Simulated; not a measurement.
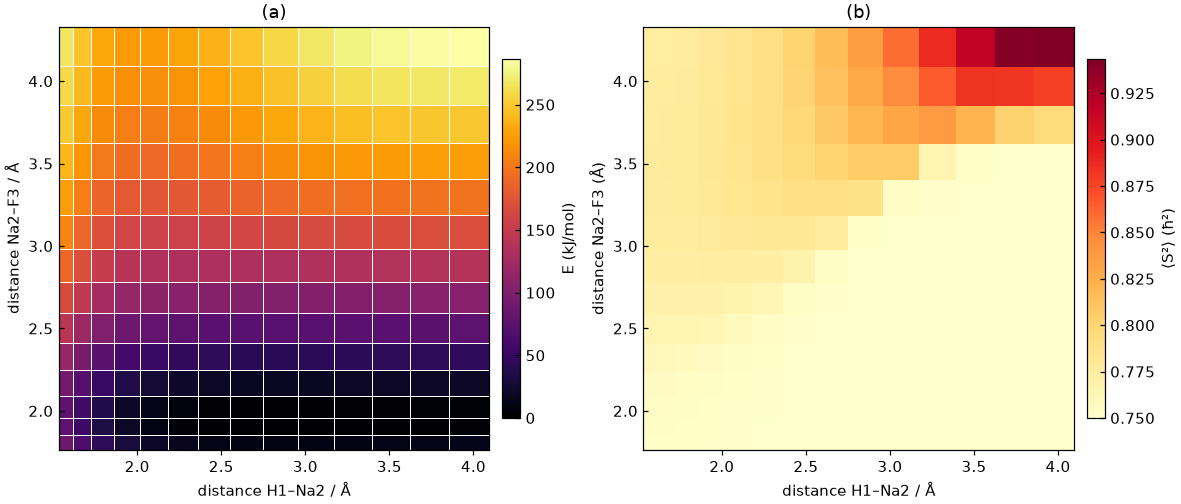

The system H + NaF, spin multiplicity 2. First axis: distance H1–Na2. Second axis: distance Na2–F3. Nothing is relaxed (the angle H1–Na2–F3 is fixed at 100 degrees). The grid has 14 × 14 points. Energies: kJ/mol, counted from the lowest grid point. All numbers below come from UKS PBE0-D4/def2-SVPD.

Panel (a) is the energy and panel (b) the computed ⟨S²⟩ on the same grid.

Drawn: one coloured cell a grid point.

How does the ⟨S²⟩ vary over the map, and what is it at the lowest grid point?

Leaving out the highest fifth of the energies, it runs from 0.75 ħ² at distance H1–Na2 = 3.064 Å, distance Na2–F3 = 1.808 Å to 0.81 ħ² at distance H1–Na2 = 3.064 Å, distance Na2–F3 = 3.514 Å. At the lowest grid point, distance H1–Na2 = 2.853 Å, distance Na2–F3 = 1.894 Å, it is 0.75 ħ².

| distance Na2–F3 ↓, distance H1–Na2 → | 1.576 | 1.662 | 1.787 | 1.933 | 2.095 | 2.269 | 2.454 | 2.649 | 2.853 | 3.064 | 3.282 | 3.508 | 3.739 | 3.976 |
| --- | --- | --- | --- | --- | --- | --- | --- | --- | --- | --- | --- | --- | --- | --- |
| 4.208 | 0.77 | 0.77 | 0.78 | 0.78 | 0.78 | 0.79 | 0.80 | 0.82 | 0.84 | 0.86 | 0.89 | 0.92 | 0.94 | 0.94 |
| 3.971 | 0.78 | 0.78 | 0.78 | 0.78 | 0.78 | 0.79 | 0.80 | 0.81 | 0.83 | 0.85 | 0.87 | 0.88 | 0.88 | 0.88 |
| 3.740 | 0.78 | 0.78 | 0.78 | 0.78 | 0.79 | 0.79 | 0.80 | 0.81 | 0.82 | 0.83 | 0.84 | 0.82 | 0.80 | 0.80 |
| 3.514 | 0.78 | 0.78 | 0.78 | 0.78 | 0.78 | 0.79 | 0.80 | 0.80 | 0.81 | 0.81 | 0.76 | 0.75 | 0.75 | 0.75 |
| 3.296 | 0.78 | 0.78 | 0.78 | 0.78 | 0.78 | 0.79 | 0.79 | 0.79 | 0.79 | 0.75 | 0.75 | 0.75 | 0.75 | 0.75 |
| 3.085 | 0.78 | 0.78 | 0.78 | 0.78 | 0.78 | 0.78 | 0.78 | 0.78 | 0.75 | 0.75 | 0.75 | 0.75 | 0.75 | 0.75 |
| 2.881 | 0.77 | 0.77 | 0.77 | 0.77 | 0.77 | 0.77 | 0.77 | 0.75 | 0.75 | 0.75 | 0.75 | 0.75 | 0.75 | 0.75 |
| 2.686 | 0.77 | 0.77 | 0.77 | 0.77 | 0.77 | 0.76 | 0.75 | 0.75 | 0.75 | 0.75 | 0.75 | 0.75 | 0.75 | 0.75 |
| 2.501 | 0.77 | 0.76 | 0.76 | 0.76 | 0.76 | 0.75 | 0.75 | 0.75 | 0.75 | 0.75 | 0.75 | 0.75 | 0.75 | 0.75 |
| 2.327 | 0.76 | 0.76 | 0.76 | 0.76 | 0.75 | 0.75 | 0.75 | 0.75 | 0.75 | 0.75 | 0.75 | 0.75 | 0.75 | 0.75 |
| 2.165 | 0.76 | 0.76 | 0.76 | 0.75 | 0.75 | 0.75 | 0.75 | 0.75 | 0.75 | 0.75 | 0.75 | 0.75 | 0.75 | 0.75 |
| 2.019 | 0.75 | 0.75 | 0.75 | 0.75 | 0.75 | 0.75 | 0.75 | 0.75 | 0.75 | 0.75 | 0.75 | 0.75 | 0.75 | 0.75 |
| 1.894 | 0.75 | 0.75 | 0.75 | 0.75 | 0.75 | 0.75 | 0.75 | 0.75 | 0.75 | 0.75 | 0.75 | 0.75 | 0.75 | 0.75 |
| 1.808 | 0.75 | 0.75 | 0.75 | 0.75 | 0.75 | 0.75 | 0.75 | 0.75 | 0.75 | 0.75 | 0.75 | 0.75 | 0.75 | 0.75 |

The run behind this (3 atoms in its input) needed 15 min on one thread of Intel Xeon Platinum 8259CL (Skylake/Cascade Lake). Command: `dft run input.yaml --threads 1 --pin off --max-ram 2560MiB --backend cpu --events-out ev --progress --plain --runs-dir out`. The host was shared with other jobs. The program was a development build.
